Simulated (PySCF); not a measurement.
**C4H8SSi2 (SMILES C#C[SiH2]/C=C\S[SiH3]): density, localisation and related maps**

```xyz
15

C     4.5040   -0.4580    0.1810
C     3.3275   -0.6576    0.3243
Si    1.5144   -0.9700    0.5463
C     0.6684    0.4702   -0.3225
C    -0.6464    0.6280   -0.3968
S    -1.7966   -0.5003    0.3137
Si   -3.6525    0.4439   -0.2292
H     5.5339   -0.2804    0.0541
H     1.2080   -0.9776    1.9812
H     1.1735   -2.2474   -0.0901
H     1.2813    1.2265   -0.7961
H    -1.1114    1.4646   -0.9021
H    -4.6561   -0.4398    0.3321
H    -3.6562    1.7797    0.3584
H    -3.6961    0.5262   -1.6855
```

Geometry: GFN2-xTB.

These are results of PySCF, PBE0/pcSseg-1, SCF density, gas phase, non-relativistic, not measurements.

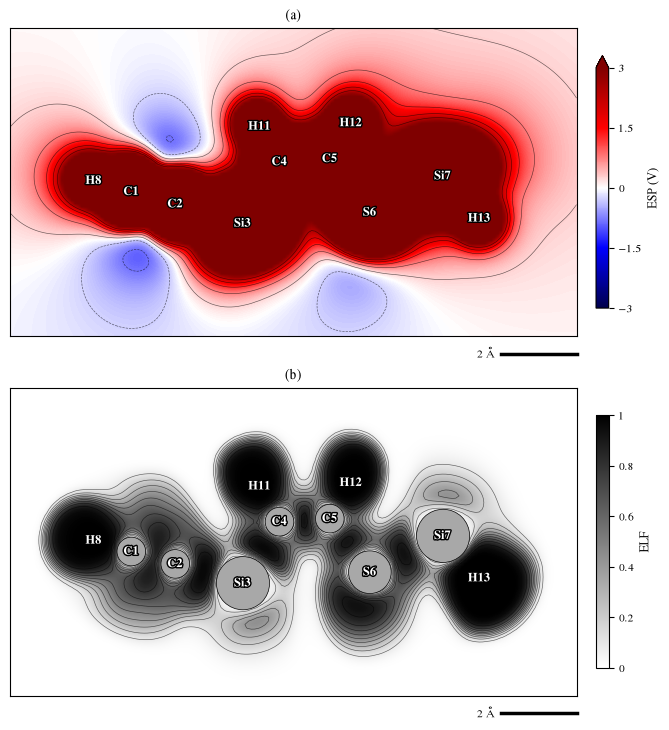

Figure 1. (a) molecular electrostatic potential; (b) electron localisation function on the plane of atoms S6, C5 and H12. Grey discs cover the atomic cores in the ELF map.

What do the fields say about this system?

The plane passes through C, Si, S and H nuclei. C–C (1.20 Å): the ELF peaks at about 0.85 between the atoms: a short, multiple covalent bond. C–S (1.76 Å): the ELF peaks at about 0.90 between the atoms: localised, covalent bonding. C–Si (1.85 Å): the ELF peaks at about 0.95 between the atoms; a shared electron pair. Si–S (2.15 Å): the ELF peaks at about 0.95 between the atoms, as expected for localised, covalent bonding. C–H (1.05 Å): the ELF climbs to about 1 towards the hydrogen, as it does in any bond to H (an ordinary covalent bond to hydrogen). The ELF also peaks beside S6, away from the bonds: lone-pair regions. In this plane, outside the dense part of the molecule, the potential is most negative (−0.9 V) near C2.

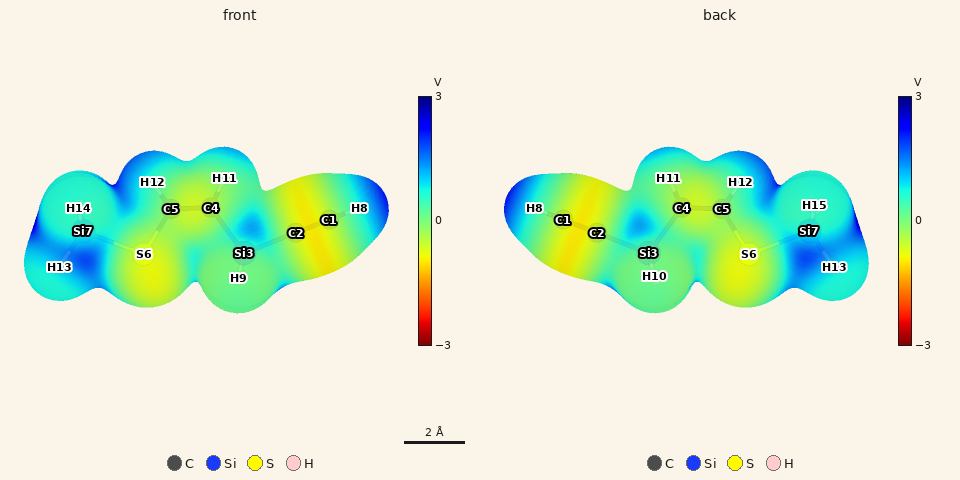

Figure 2. The molecular electrostatic potential painted on the density surface at 0.004 e/bohr³, seen from the front and from behind; red is negative and blue positive.

Where is the surface potential most negative and most positive?

The most negative region (about −0.9 V, or −21 kcal/mol for a unit charge) lies over C1 and C2, the most positive (about +2.6 V, or +60 kcal/mol for a unit charge) over Si7.

Timing: the PBE0/pcSseg-1 NMR shielding run behind this (15 atoms in its input) took 61 s (wall time) on one thread of Arm Neoverse V1, with a peak memory of 0.79 GiB. The host was shared with other jobs, which can slow a run.
